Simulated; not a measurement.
Al$_{2}$ClH$_{5}$NO$_{3}$···H$_{2}$O (doublet)

```xyz
15

Al   -1.4122    0.1116    0.4705
O    -1.0915   -0.4873   -1.0918
Al   -0.3719    0.9672   -1.7705
O    -0.7421    1.7267    0.0177
O     1.3652    0.7713   -1.8278
Cl   -3.1898    0.0924    1.6014
H     0.6962   -1.0273    0.9828
N    -0.0180   -0.6219    1.6421
H     0.6069   -1.7269   -0.8917
O     1.4638   -1.6077   -0.4495
H    -1.0804    2.6018    0.2051
H     1.8890    1.2771   -2.4474
H     0.4343    0.0890    2.2083
H    -0.3370   -1.3523    2.2705
H     1.7875   -0.8136   -0.9198
```

The reactant side of a reaction path; geometry: PBE0-D4/def2-TZVP.

These are results of an electronic-structure code, UKS PBE0-D4/def2-TZVPP, not measurements.

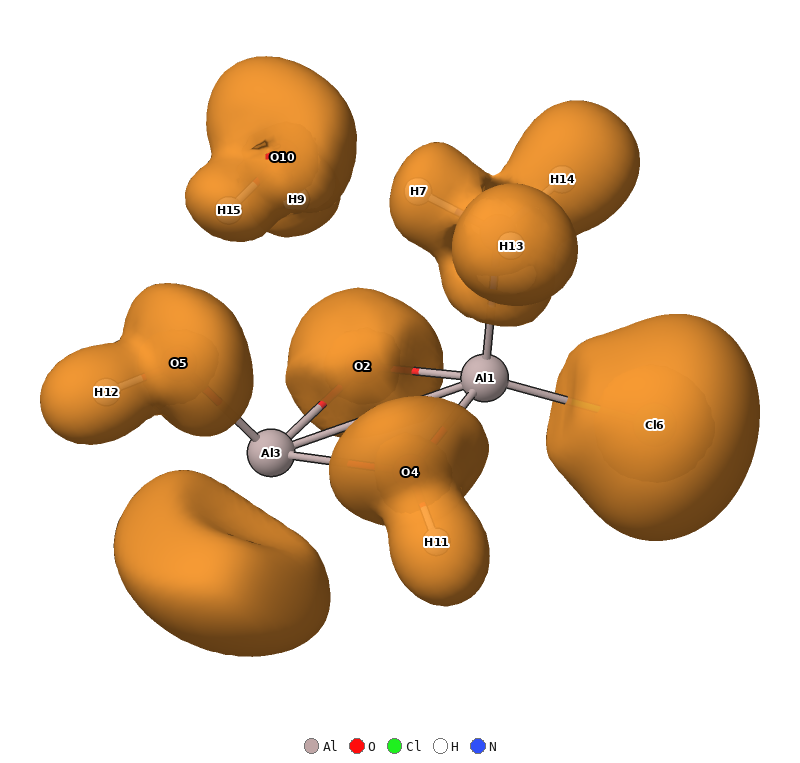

Figure 1. Isosurface of the electron localisation function at 0.75 (orange), seen across its widest extent. Core shells and regions of very low density are left out.

Where are the electrons localised?

The surface consists of one region on Cl in which the atom's valence shell and bonds are merged, one lobe on Al, pointing away from the bonds (non-bonding electrons), one region wrapped around O (its valence shell), one joined region spread over several atoms (H, N), in which their bonds and any lone pairs are merged and three joined regions spread over several atoms (H, O), in which their bonds and any lone pairs are merged.


O10···H7 (1.73 Å): the ELF dips to about 0.20 between them; by its geometry a hydrogen bond between the two molecules, with no shared pair. Al–O (1.70 Å): the ELF peaks at about 0.85 in the valence shell of O, 0.6 Å from its nucleus, and is about 0.50 at the midpoint.

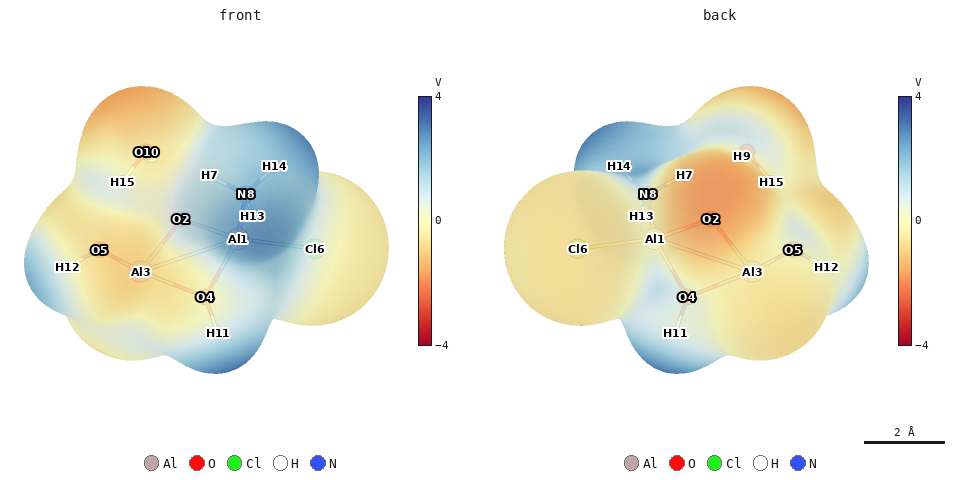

Figure 2. The molecular electrostatic potential painted on the density surface at 0.002 e/bohr³, seen from the front and from behind; the colour scale runs from red (negative) to blue (positive).

Describe the electrostatic potential map.

The most negative region (about −1.9 V, or −44 kcal/mol for a unit charge) lies over O2, the most positive (about +3.0 V, or +69 kcal/mol for a unit charge) over H11, H13 and H14. O2 is a likely acceptor of a hydrogen bond.

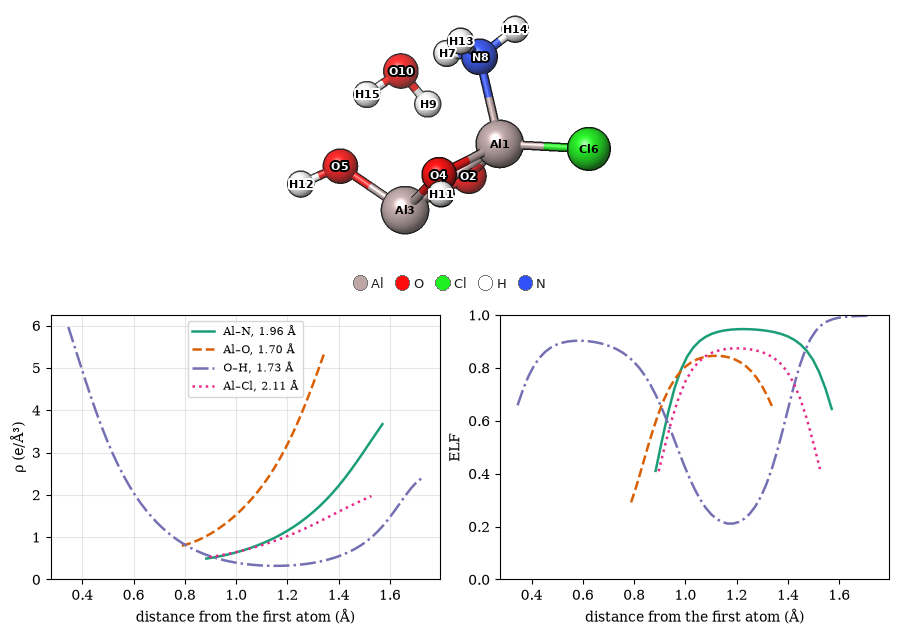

Figure 3. Total electron density and electron localisation function along straight lines between neighbouring atoms. The curves leave out the atomic cores. The structure is drawn too.

Compare the contacts.

Al–N (1.96 Å): ρ is about 0.61 e/Å³ halfway; the ELF peaks at about 0.95 in the valence shell of N, 0.7 Å from its nucleus, and is about 0.80 at the midpoint.
Al–O (1.70 Å): ρ at the midpoint is about 0.93 e/Å³; the ELF peaks at about 0.85 in the valence shell of O, 0.6 Å from its nucleus, and is about 0.50 at the midpoint.
O10···H7 (1.73 Å): the density falls to about 0.32 e/Å³ on the way; the ELF dips to about 0.20 between them (a closed-shell contact with the geometry of a hydrogen bond).
Al–Cl (2.11 Å): the density is about 0.73 e/Å³ at the midpoint; the ELF peaks at about 0.85 in the valence shell of Cl, 0.9 Å from its nucleus, and is about 0.85 at the midpoint.

Cost: the PBE0-D4/def2-TZVPP run behind this (15 atoms in its input) took 14 s (wall time) on one NVIDIA H100 GPU, with 4 threads of AMD EPYC 7R13. Command: `dft run in.yaml --threads 4 --pin off --events-out ev --progress --plain --max-ram 66560MiB --backend cuda --devices 0, --max-vram 37GiB`. The host and GPU were shared, and the program was a development build.
